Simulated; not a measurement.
## Two runs on Re3B

System: Re3B (P-6m2, 4 atoms in the cell).
Method of run A: DFT PBE, scalar-relativistic, plane waves, PAW, no spin polarisation.

The structure was made by a generator, so it may or may not be a known phase. Text and figures count atoms from 1; the logs count them from 0 in places.

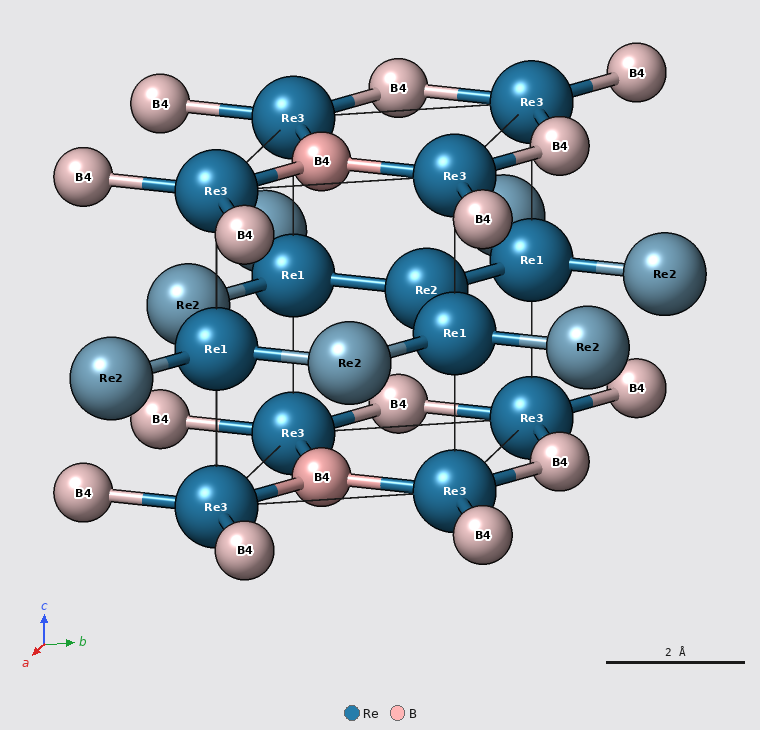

The structure (ball-and-stick view of the cell of the calculation, seen at an oblique angle; neighbours outside the cell are drawn fainter; atoms are numbered from 1 in the order of the input). An atom can appear more than once, as a periodic image. Near neighbours in the periodic cell (some may lie outside the picture): Re has 3 Re at 2.05 Å; Re has 3 B at 2.05 Å; B has 3 Re at 2.05 Å.

## Input file, run A
```yaml
crystal:
  lattice:
    - [3.5429739, 0.0, 0.0]
    - [-1.77148695, 3.0683054, 0.0]
    - [0.0, 0.0, 4.85249216]
  atoms:
    - { symbol: Re, position: [0.0, 0.0, 0.5] }
    - { symbol: Re, position: [0.33333333, 0.66666667, 0.5] }
    - { symbol: Re, position: [0.0, 0.0, 0.0] }
    - { symbol: B, position: [0.66666667, 0.33333333, 0.0] }
basis:
  ecutwfc: 420
kpoints:
  mp_grid: { grid: [6, 6, 4] }
hamiltonian:
  xc: pbe
scf:
  occupations: { method: gaussian, width: 0.1 }
  lower_state_search: "off"
output:
  forces: true
  stress: true
  eigenvalues: true
```

Launched with:
```bash
dft run input.yaml --threads 1 --pin off --max-ram 2560MiB --backend cpu --events-out ev --progress --plain --runs-dir out
```

Hardware: 1 thread of AMD EPYC (Zen 3), 16 GiB of memory available, shared host.

## Output, shortened to warnings, some set-up lines, iterations and results (run A)
```
Basis set: ecut = 420 eV, 995 PW (Γ), exchange–correlation on 48×48×72 points (8 copies of the dense FFT grid, shifted against one another)
Symmetry: 12 space group operations
k-points: 21 of 144 (time reversal used)
Initial density: superposition of atomic densities (neutral atoms: chi_scale 0, normalization atom), corrected by the library's trained network
[...]
SCF iter   1: F=—  HF=-32748.185625 eV  |F-HF|=—  |Δ(HF+E_count)|=         —  Δρ=3.49e-2  dr2=2.16e0  ethr=1.77e-3  ⟨swp⟩=5.3  Hψ=2375  notcnv=0
SCF iter   2: F=—  HF=-32747.977306 eV  |F-HF|=—  |Δ(HF+E_count)|=   2.08e-1  Δρ=2.23e-2  dr2=9.50e-1  ethr=1.77e-3  ⟨swp⟩=1.1  Hψ=779  notcnv=0
SCF iter   3: F=—  HF=-32747.814925 eV  |F-HF|=—  |Δ(HF+E_count)|=   1.62e-1  Δρ=5.27e-3  dr2=1.82e-2  ethr=1.77e-3  ⟨swp⟩=2.0  Hψ=863  notcnv=0  defer=2
SCF iter   4: F=—  HF=-32747.812472 eV  |F-HF|=—  |Δ(HF+E_count)|=   2.45e-3  Δρ=2.19e-3  dr2=8.07e-3  ethr=3.78e-5  ⟨swp⟩=2.3  Hψ=1061  notcnv=0  defer=6
SCF iter   5: F=—  HF=-32747.811528 eV  |F-HF|=—  |Δ(HF+E_count)|=   9.44e-4  Δρ=7.73e-4  dr2=1.11e-3  ethr=1.68e-5  ⟨swp⟩=1.0  Hψ=602  notcnv=0  defer=6
SCF iter   6: F=—  HF=-32747.811370 eV  |F-HF|=—  |Δ(HF+E_count)|=   1.58e-4  Δρ=1.55e-4  dr2=4.02e-5  ethr=2.31e-6  ⟨swp⟩=1.3  Hψ=609  notcnv=0  defer=6
SCF iter   7: F=—  HF=-32747.811323 eV  |F-HF|=—  |Δ(HF+E_count)|=   4.66e-5  Δρ=2.35e-5  dr2=5.66e-7  ethr=8.37e-8  ⟨swp⟩=2.0  Hψ=759  notcnv=0  defer=6
SCF iter   8: F=-32747.811323 eV  HF=-32747.811323 eV  |F-HF|=8.15e-10  |Δ(HF+E_count)|=   2.61e-8  Δρ=4.85e-6  dr2=1.33e-8  ethr=2.08e-10  ⟨swp⟩=7.2  Hψ=2464  notcnv=0
SCF 1 converged in 8 iterations: F = -32747.811323 eV  dr2 = 1.33e-8
SCF converged after 8 iterations
Free energy (F): -32747.811323 eV
Harris-Foulkes:  -32747.811323 eV  (|F-HF|=8.15e-10)
Internal energy: -32747.805641 eV  (E = F + TS)
E sigma→0 (E₀):  -32747.808482 eV
Entropy (-TS):   -0.005683 eV (-1.421 meV/atom)
Fermi energy:    21.850481 eV
--- Per-component energies (eV) ---
  E_band       = -313.899037
  E_kinetic    = 1722.130830
  E_local      = -3406.178138  (includes V_loc(G=0)·N_el)
  E_nonlocal   = 173.284737
  E_hartree    = 1302.785494
  E_xc         = -1254.640775
  E_vxc        = -964.126646  (∫ρ·V_xc dr)
  E_paw        = -26064.484247  (= ΣΔE_a)
  E_vpaw       = -444.580043  (= ΣTr[D̂ρ^β])
  E_aug_tail   = -0.000242  (compensation charges beyond the density's cutoff)
  E_ewald      = -5220.703301
  E_smearing   = -0.005683  (= −TS)
  E_closure    = -0.000000  (closes the sum)
  Σ components = -32747.811323   (vs F -32747.811323, Δ=0.00e0)
--- Forces (eV/Å), atoms counted from 1 ---
  atom   1  Re     0.00000000    -0.00000000     0.00000000
  atom   2  Re     0.00000000     0.00000000     0.00000000
  atom   3  Re     0.00000000    -0.00000000     0.00000000
  atom   4  B      0.00000000     0.00000000     0.00000000
  max |Σ_I F_I| component: 9.25e-17 eV/Å
--- Stress (GPa, compression-positive) ---
      147.762513      -0.000000       0.000000
       -0.000000     147.762513       0.000000
        0.000000       0.000000      48.885886
  P = ⅓ Tr σ = 114.8036 GPa (1148.036 kbar)
```

For run B the input was changed thus:
```diff
-    - [3.5429739, 0.0, 0.0]
-    - [-1.77148695, 3.0683054, 0.0]
-    - [0.0, 0.0, 4.85249216]
+    - [4.0372218505, 0.0, 0.0]
+    - [-2.0186109253, 3.4963366833, 0.0]
+    - [0.0, 0.0, 4.9846088508]
-    - { symbol: Re, position: [0.0, 0.0, 0.5] }
-    - { symbol: Re, position: [0.33333333, 0.66666667, 0.5] }
-    - { symbol: Re, position: [0.0, 0.0, 0.0] }
-    - { symbol: B, position: [0.66666667, 0.33333333, 0.0] }
+    - { symbol: Re, position: [0.0, 0.0, 0.5], spin: 1.0 }
+    - { symbol: Re, position: [0.3333333333, 0.6666666667, 0.5], spin: 1.0 }
+    - { symbol: Re, position: [0.0, 0.0, 0.0], spin: 1.0 }
+    - { symbol: B, position: [0.6666666667, 0.3333333333, 0.0] }
+  populations: true
+magnetization:
+  spin_polarized: true
```

Predict how the results change.

With the same functional and potentials, run B lies 1472.6 meV per atom lower. The pressure goes from 114.80 to 0.10 GPa. The volume per atom goes from 13.19 to 17.59 Å³. With spin allowed, the absolute moment of the cell comes to 0.00 μB. The SCF takes 19 iterations against 8. The plane waves at Γ go from 995 to 1385. The two runs start from different initial densities, which also moves the count.

## Output, shortened to warnings, some set-up lines, iterations and results (run B)
```
WARN: the starting moments were not kept: the SCF closed with an absolute magnetisation of 1.8e-5 μB, where they sum to 3 μB in size (3 sites). That is at most 0.1 of that sum. Measured as dr2_m measures the in/out step, that magnetisation stands 7.6e-11 eV from none, at or under the dr2_threshold of 1.0e-7 eV: it is no larger than a step whose dr2_m would equal this threshold. The system may …
Basis set: ecut = 420 eV, 1385 PW (Γ), exchange–correlation on 54×54×72 points (8 copies of the dense FFT grid, shifted against one another)
Symmetry: 12 space group operations
k-points: 21 of 144 (time reversal used)
Initial density: superposition of atomic densities (chi_scale 0.1, normalization cell)
[...]
SCF iter   1: F=—  HF=-32754.115461 eV  |F-HF|=—  |Δ(HF+E_count)|=         —  Δρ=5.72e-2 (↑5.72e-2 ↓4.52e-2)  dr2=3.50e0  dr2_m=9.57e-1  M=0.629 μB ∫|m|=0.712 μB  β_m=0.30  …
SCF iter   2: F=—  HF=-32753.822078 eV  |F-HF|=—  |Δ(HF+E_count)|=   2.93e-1  Δρ=3.97e-2 (↑3.97e-2 ↓3.25e-2)  dr2=1.12e0  dr2_m=5.13e-1  M=0.509 μB ∫|m|=0.594 μB  β_m=0.30  …
SCF iter   3: F=—  HF=-32753.686419 eV  |F-HF|=—  |Δ(HF+E_count)|=   1.36e-1  Δρ=2.44e-2 (↑2.44e-2 ↓2.30e-2)  dr2=3.15e-1  dr2_m=2.69e-1  M=0.457 μB ∫|m|=0.526 μB  β_m=0.30  …
SCF iter   4: F=—  HF=-32753.656365 eV  |F-HF|=—  |Δ(HF+E_count)|=   3.01e-2  Δρ=1.65e-2 (↑1.37e-2 ↓1.65e-2)  dr2=4.67e-2  dr2_m=1.41e-1  M=0.420 μB ∫|m|=0.476 μB  β_m=0.30  …
SCF iter   5: F=—  HF=-32753.670529 eV  |F-HF|=—  |Δ(HF+E_count)|=   1.42e-2  Δρ=1.13e-2 (↑1.07e-2 ↓1.13e-2)  dr2=7.09e-3  dr2_m=7.70e-2  M=0.376 μB ∫|m|=0.423 μB  β_m=0.30  …
[... 10 lines ...]
SCF iter  16: F=-32753.701847 eV  HF=-32753.701847 eV  |F-HF|=3.92e-8  |Δ(HF+E_count)|=   3.09e-6  Δρ=1.20e-5 (↑9.95e-6 ↓1.20e-5)  dr2=4.73e-8  dr2_m=7.30e-8  M=0.004 μB …
SCF iter  17: F=-32753.701848 eV  HF=-32753.701848 eV  |F-HF|=1.10e-9  |Δ(HF+E_count)|=   4.29e-7  Δρ=3.06e-6 (↑1.65e-6 ↓3.06e-6)  dr2=4.22e-9  dr2_m=3.16e-9  M=0.001 μB …
SCF iter  18: F=-32753.701848 eV  HF=-32753.701848 eV  |F-HF|=1.46e-11  |Δ(HF+E_count)|=   2.23e-8  Δρ=3.65e-7 (↑3.65e-7 ↓3.37e-7)  dr2=1.25e-10  dr2_m=5.94e-11  M=0.000 μB …
SCF iter  19: F=-32753.701848 eV  HF=-32753.701848 eV  |F-HF|=1.09e-11  |Δ(HF+E_count)|=  4.37e-10  Δρ=1.06e-7 (↑5.24e-8 ↓1.06e-7)  dr2=2.22e-11  dr2_m=1.90e-12  M=0.000 μB …
SCF 1 converged in 19 iterations: F = -32753.701848 eV  dr2 = 2.22e-11
SCF converged after 19 iterations
Magnetization: 0.0000 μB (24.0000 up, 24.0000 down)
Absolute magnetization: 0.0000 μB (∫|ρ↑−ρ↓|, with the PAW one-centre terms)
Spin contamination: 0.0000 ħ² per cell (⟨S²⟩ above its minimum at these occupations)
Per-site moments (μB) at R_I (Å): [(8.421309047503252e-7, 0.9614925879001601), (9.119493789012712e-6, 0.9614925879001601), (2.528081074672577e-7, 0.9614925879001603), (8.613771408437026e-7, 0.9614925879001603)]
Free energy (F): -32753.701848 eV
Harris-Foulkes:  -32753.701848 eV  (|F-HF|=1.09e-11)
Internal energy: -32753.680051 eV  (E = F + TS)
E sigma→0 (E₀):  -32753.690949 eV
Entropy (-TS):   -0.021797 eV (-5.449 meV/atom)
Fermi energy:    15.300272 eV
--- Per-component energies (eV) ---
  E_band       = -587.349414
  E_kinetic    = 1658.909742
  E_local      = -4006.495703  (includes V_loc(G=0)·N_el)
  E_nonlocal   = 167.048874
  E_hartree    = 1484.481919
  E_xc         = -1235.671511
  E_vxc        = -939.354416  (∫ρ·V_xc dr)
  E_paw        = -26058.140556  (= ΣΔE_a)
  E_vpaw       = -436.421584  (= ΣTr[D̂ρ^β])
  E_aug_tail   = -0.000216  (compensation charges beyond the density's cutoff)
  E_ewald      = -4763.812599
  E_smearing   = -0.021797  (= −TS)
  E_closure    = 0.000000  (closes the sum)
  Σ components = -32753.701848   (vs F -32753.701848, Δ=0.00e0)
--- Forces (eV/Å), atoms counted from 1 ---
  atom   1  Re     0.00000000     0.00000000     0.00000000
  atom   2  Re    -0.00000000    -0.00000000     0.00000000
  atom   3  Re     0.00000000     0.00000000     0.00000000
  atom   4  B     -0.00000000    -0.00000000     0.00000000
  max |Σ_I F_I| component: 1.67e-16 eV/Å
--- Stress (GPa, compression-positive) ---
        0.135301      -0.000000       0.000000
       -0.000000       0.135301       0.000000
        0.000000       0.000000       0.021336
  P = ⅓ Tr σ = 0.0973 GPa (0.973 kbar)
--- Löwdin populations: 4 sites ---
  site symbol       q [e]    m [muB]
     0     Re     14.7907     0.0000
     1     Re     14.6823     0.0000
     2     Re     14.5967     0.0000
     3      B      3.6457     0.0000
  spilling = 0.005928 (of n_electrons = 48.000000)
```

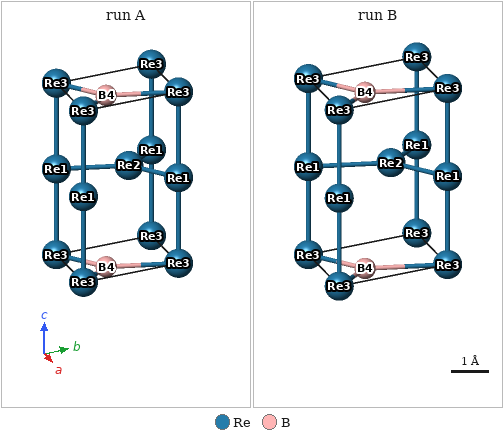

The two input geometries at one scale (ball-and-stick view of the cell of the calculation, seen slightly off an axis). The atoms keep their places relative to the cell (all moves are under 0.005 Å). Cell: a = b 3.543 → 4.037 Å (+14.0 %), c 4.852 → 4.985 Å (+2.7 %). Volume +33.4 %. Among the contacts that change: Re1–Re2 2.046 → 2.331 Å, Re3–B4 2.046 → 2.331 Å, Re1–Re3 2.426 → 2.492 Å.

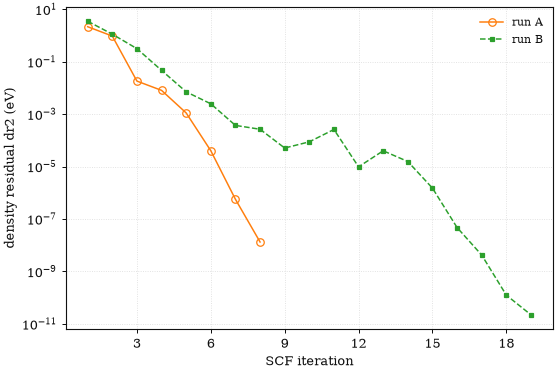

Convergence of the two runs: density residual dr2 against the SCF iteration. Run A takes 8 iterations in all, and run B takes 19.

## The two runs side by side

```tsv
quantity	run A	run B
outcome	converged	converged
free energy per atom (eV)	−8186.9528	−8188.4255
energy per atom, smearing taken to zero (eV)	−8186.9521	−8188.4227
gap on the mesh (eV)	0.00	0.00
pressure (GPa)	114.80	0.10
volume per atom (Å³)	13.19	17.59
largest force (eV/Å)	0.000	0.000
SCF iterations	8	19
irreducible k-points	21	21
plane waves at Γ	995	1385
net moment of the cell (μB)	–	0.00
absolute moment of the cell (μB)	–	0.00
wall time (shared host)	1.9 s	12 s
```

For both runs: Spin–orbit coupling is left out, which matters for Re. For run B: Warnings: some starting moments were not kept.
